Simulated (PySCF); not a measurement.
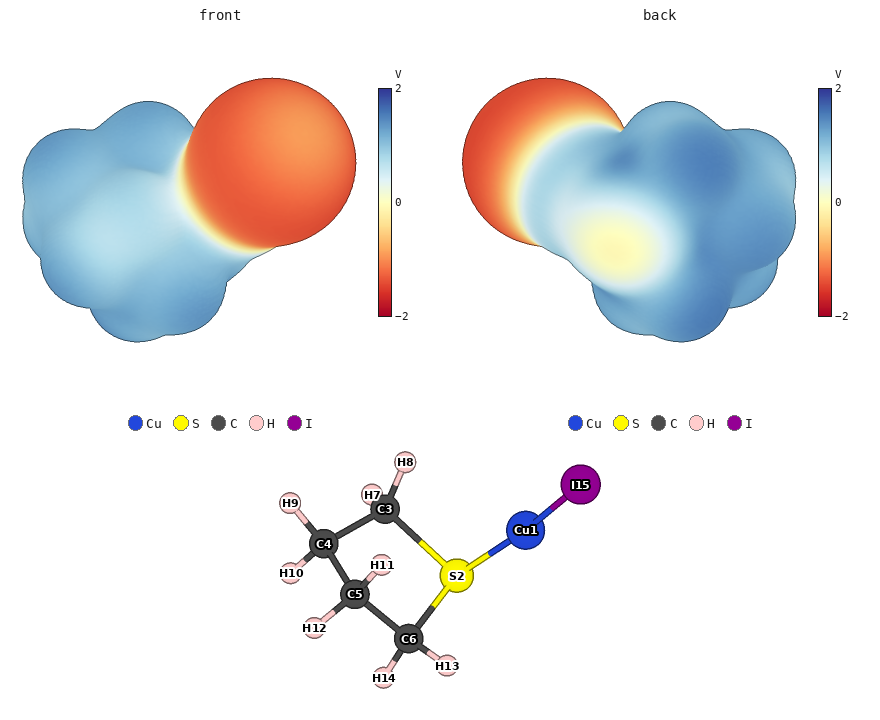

The picture shows: C$_{4}$H$_{8}$CuIS (Cu(THT)I). The electrostatic potential painted on the density surface at 0.002 e/bohr³, seen from the front and from behind; red is negative and blue positive. The bare structure is drawn below in the same view.

Geometry: PBE0-D3(BJ)/def2-SVP; core potentials replace the inner electrons of I.

The calculation used CAM-B3LYP/def2-SVPD, SCF density, gas phase, scalar-relativistic core potentials on the heavy atoms (PySCF 2.14.0).

```xyz
15

Cu   -1.4131   -0.8514   -2.0075
S    -1.4467   -0.7577    0.2116
C    -0.9948    1.0268    0.4196
C     0.4702    1.0494    0.8458
C     1.1574   -0.1483    0.2023
C     0.2732   -1.3459    0.5007
H    -1.6705    1.4659    1.1661
H    -1.1559    1.5297   -0.5430
H     0.9380    2.0035    0.5588
H     0.5386    0.9673    1.9428
H     1.2312   -0.0090   -0.8901
H     2.1758   -0.3021    0.5912
H     0.4567   -2.2123   -0.1488
H     0.3466   -1.6649    1.5513
I    -0.9395   -0.8270   -4.3568
```

> Where is the surface potential most negative and most positive?

The most negative region (about −1.4 V, or −32 kcal/mol for a unit charge) lies over I15, the most positive (about +1.5 V, or +35 kcal/mol for a unit charge) over H7 and H14.

> What dipole moment does the calculation give?

Its dipole moment is 8.46 D.

Timing: the TDDFT CAM-B3LYP/def2-SVPD run behind this (15 atoms in its input) needed 6.5 min (wall time) on one thread of Intel Xeon Platinum 8488C, with a peak memory of 1.7 GiB. The host was shared with other jobs, which can slow a run.
